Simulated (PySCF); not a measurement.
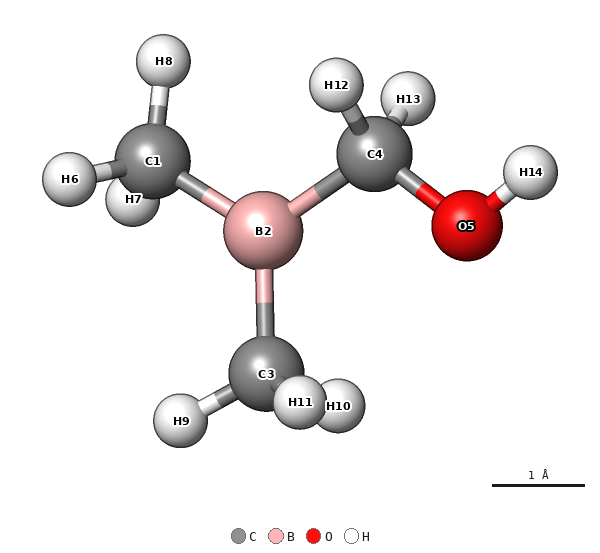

The input geometry (ball-and-stick view, seen at a tilt; atoms are numbered from 1 in the order of the input). Bond lengths as drawn: B–C 1.56 to 1.57 Å, C–H 1.10 to 1.12 Å, C–O 1.40 Å and H–O 0.96 Å.

**NMR shielding calculation of C₃H₉BO**

- system: C₃H₉BO, SMILES CB(C)CO
- method: GIAO PBE0/6-31G NMR shielding, non-relativistic, gas phase (PySCF 2.14.0)

The geometry comes from this level: PBE0-D3(BJ)/def2-SVP. Figures and captions count atoms from 1; the log counts them from 0 in places.

## The program's output
```
coarse grid: 11016 points
cycle   1  E = -219.4151025343  dE =  3.582e-01  |g| = 6.841e-01  |ddm| = 3.130e+00
cycle   2  E = -219.3594978199  dE =  5.560e-02  |g| = 8.798e-01  |ddm| = 1.499e+00
cycle   3  E = -219.5204973965  dE = -1.610e-01  |g| = 7.791e-02  |ddm| = 8.766e-01
cycle   4  E = -219.5217534101  dE = -1.256e-03  |g| = 2.282e-02  |ddm| = 8.532e-02
cycle   5  E = -219.5218814426  dE = -1.280e-04  |g| = 1.616e-03  |ddm| = 2.140e-02
cycle   6  E = -219.5218821251  dE = -6.825e-07  |g| = 7.673e-04  |ddm| = 3.367e-03
final grid: 104392 points
cycle   7  E = -219.4783043884  dE = -9.195e-06  |g| = 7.938e-03  |ddm| = 1.634e-02
cycle   8  E = -219.4782988138  dE =  5.575e-06  |g| = 9.594e-03  |ddm| = 1.435e-02
cycle   9  E = -219.4783196128  dE = -2.080e-05  |g| = 8.683e-04  |ddm| = 7.784e-03
cycle  10  E = -219.4783197686  dE = -1.559e-07  |g| = 4.168e-05  |ddm| = 7.573e-04
cycle  11  E = -219.4783197690  dE = -3.291e-10  |g| = 2.158e-05  |ddm| = 7.165e-05
```

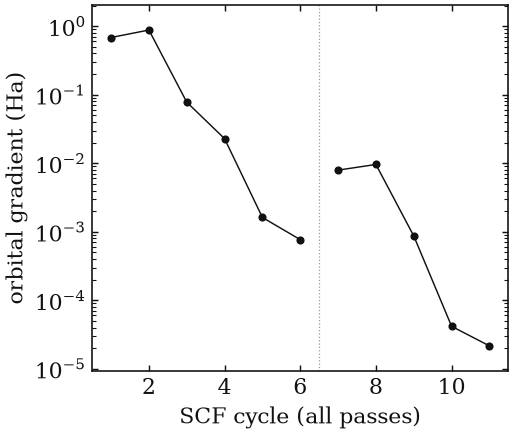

Convergence of the self-consistent field: orbital gradient against the SCF cycle. The dotted line marks the change from a coarse to the final integration grid. The first 6 cycles use a coarse grid, the final grid takes over at cycle 7, and the field converges after 11 cycles in all.

```
converged SCF energy = -219.4783197690

GIAO shielding tensors (ppm)
atom      isotropic    diamagn.    paramagn.     s11        s22        s33       span
  0 C      186.750     250.523     -63.773    168.989    193.443    197.818     28.829
  1 B       35.463     185.300    -149.837    -19.452     -3.576    129.418    148.870
  2 C      186.235     249.476     -63.241    164.919    192.316    201.470     36.551
  3 C      135.016     247.291    -112.275    110.534    120.018    174.497     63.963
  4 O      313.752     385.127     -71.375    261.575    296.821    382.859    121.283
  5 H       31.611      29.796       1.815     28.021     29.890     36.924      8.903
  6 H       31.461      29.713       1.748     27.835     29.943     36.605      8.770
  7 H       31.859      30.539       1.320     28.177     30.728     36.674      8.498
  8 H       31.569      30.121       1.448     28.090     30.374     36.243      8.153
  9 H       31.469      29.073       2.396     27.325     30.154     36.929      9.604
 10 H       30.525      29.194       1.331     25.943     30.348     35.284      9.341
 11 H       28.502      30.147      -1.644     23.769     28.475     33.263      9.494
 12 H       28.515      30.037      -1.521     23.796     28.510     33.240      9.444
 13 H       33.377      30.493       2.885     23.760     30.591     45.782     22.022
```

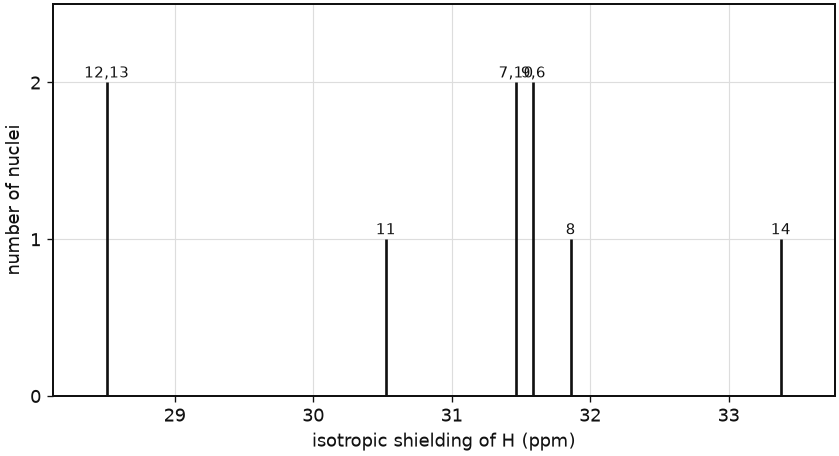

Isotropic shieldings of the hydrogen nuclei in this fixed geometry, labelled by atom number; shielding grows to the right, so chemical shift grows to the left. The least shielded is H12 (28.5 ppm), the most shielded H14 (33.4 ppm).

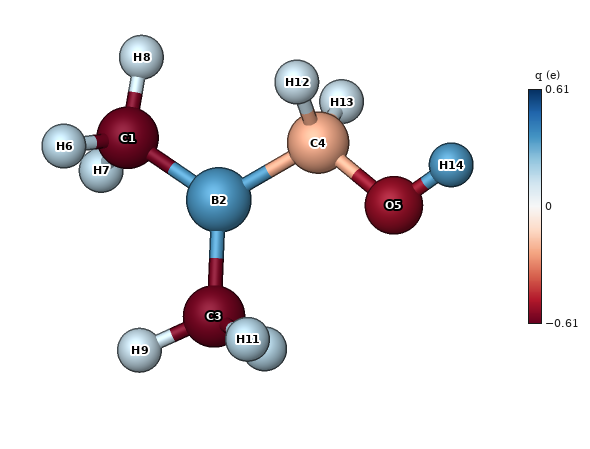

IAO charges, as the colour of each atom (ball-and-stick view, seen at a tilt; atoms are numbered from 1 in the order of the input). By element: C −0.58 to −0.22, B +0.35, O −0.53 and H +0.13 to +0.34 e.

The run was set up as follows.

## Input file
```
{"job": {"kind": "nmr", "xc": "PBE0", "basis": "6-31G", "pop": true}, "charge": 0, "multiplicity": 1}
C     -1.274438    -1.153874    -0.147386
B     -0.249164    -0.028096     0.246807
C     -0.694667     1.452247     0.489320
C      1.265355    -0.418455     0.422473
O      2.090846     0.668027     0.756294
H     -1.724619    -0.897122    -1.123411
H     -2.119994    -1.162481     0.562441
H     -0.862124    -2.172054    -0.215823
H     -1.727229     1.691405     0.197623
H     -0.585588     1.645489     1.573525
H      0.011964     2.154279     0.017817
H      1.578072    -0.923378    -0.520354
H      1.292580    -1.229049     1.187887
H      2.998207     0.358140     0.822536
```

The first line tells a small driver script what to run in PySCF; the rest is the geometry in Å.

Command:
```bash
OMP_NUM_THREADS=1 python <driver script> task.json out
```

## Key numbers

```tsv
quantity	value
outcome	converged
total energy	−219.478320 hartree
HOMO	−7.39 eV
LUMO	0.21 eV
dipole moment	1.73 D
isotropic shielding, C	135.0 to 186.8 ppm
isotropic shielding, B	35.5 ppm
isotropic shielding, O	313.8 ppm
isotropic shielding, H	28.5 to 33.4 ppm
hardware	1 CPU thread, shared host
wall time	5 s
peak memory	0.42 GiB
```

Hardware: one thread of Arm Neoverse V1. The machine was shared with other jobs.
